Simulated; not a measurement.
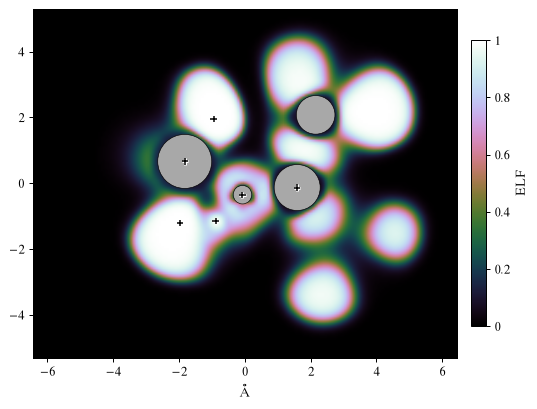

The electron localisation function on a plane through atoms (crosses mark nuclei in the plane; grey discs cover the cores).

Theory: RKS PBE0-D4/def2-TZVPP.

Candidates:
A. GeH14OSi4
B. C2H7AlS2Zn···CH4
C. F2H2O2Si···H3Si···H3O

Which system is this?

Candidate A: GeH14OSi4 on the plane of atoms H2, Ge1 and O4, which holds Ge, H, O and Si. Si–O (1.69 Å): the ELF peaks at about 0.85 between the atoms (a shared but strongly polarised pair). Ge–O (2.03 Å): the ELF peaks at about 0.85 in the valence shell of O, 0.6 Å from its nucleus, and is about 0.30 at the midpoint.

Timing: 3 timed runs behind this (PBE0-D4/def2-TZVPP) took 2.9 to 6 s of wall time each, on one NVIDIA H100 GPU, with 4 threads of AMD EPYC 7R13. Shared hosts and GPUs; development build.
